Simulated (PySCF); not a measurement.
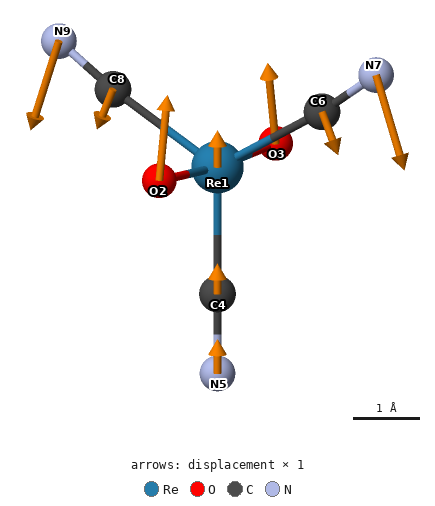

This is a relaxation of ReC$_{3}$N$_{3}$O$_{2}$ (charge −1, multiplicity 2). The starting structure is drawn; orange arrows show the displacements, at their true length. The two geometries are superimposed by the best rigid fit.

The picture is a ball-and-stick view, seen at a tilt.

Method: UKS BP86, Re def2-SVP with ECP60, O def2-SVP, C def2-SVP, N def2-SVP; non-relativistic Hamiltonian with scalar-relativistic core potentials; density fitting in PySCF 2.14.0.

Input file:
```
mol = gto.M(atom='''
Re     0.02129    -0.00000     0.00000
O     -0.05801     0.00000     1.78557
O     -0.05801     0.00000    -1.78557
C      2.00047    -0.00001     0.00000
N      3.24138    -0.00002     0.00000
C     -1.01829     1.85063    -0.00000
N     -1.68106     2.80819    -0.00000
C     -1.01831    -1.85061    -0.00000
N     -1.68109    -2.80817    -0.00000''',
    basis={'Re': 'def2-SVP', 'O': 'def2-SVP', 'C': 'def2-SVP', 'N': 'def2-SVP'},
    ecp={'Re': 'def2-SVP'},
    charge=-1, spin=1)
mf = dft.UKS(mol, xc='B88,P86')
mf.grids.atom_grid = (50, 194)  # f atoms: at least (60, 302), unpruned
mf = mf.density_fit()  # Re def2-universal-JKFIT, O def2-universal-JKFIT, C def2-universal-JKFIT, N def2-universal-JKFIT
mf.conv_tol = 1e-08; mf.max_cycle = 55
mf.kernel(dm0)
# quasi-Newton relaxation in Cartesian coordinates to a largest gradient under 0.00045 Eh/bohr
```

Launched with:
```bash
OMP_NUM_THREADS=4 python run.py
```

### What did the optimiser do to the structure, and how much energy did it gain?

The energy falls by 1.759 eV in 25 geometry steps. Largest force component: 4.8 eV/Å at the start, 0.0055 eV/Å at the end. The largest moves after the best rigid fit, 1.53 Å, are those of N7 and N9. Largest moves by element: N 1.53 Å, O 1.32 Å, C 0.71 Å, Re 0.58 Å. Some distances before and after: Re1–C4 1.979 → 2.076 Å, C4–N5 1.241 → 1.180 Å, Re1–O2 1.787 → 1.735 Å, Re1–C6 2.123 → 2.145 Å. Bond angles that change, for instance: O2–Re1–O3 174.9° → 124.8°, C6–Re1–C8 121.3° → 169.8°, C4–Re1–C6 119.3° → 84.9°. Cost: 3.1 min on 4 threads of Arm Neoverse V1, with other jobs on the host, peak memory 1.3 GiB.

Limits of the set-up: the basis has no diffuse functions, which an anion needs.
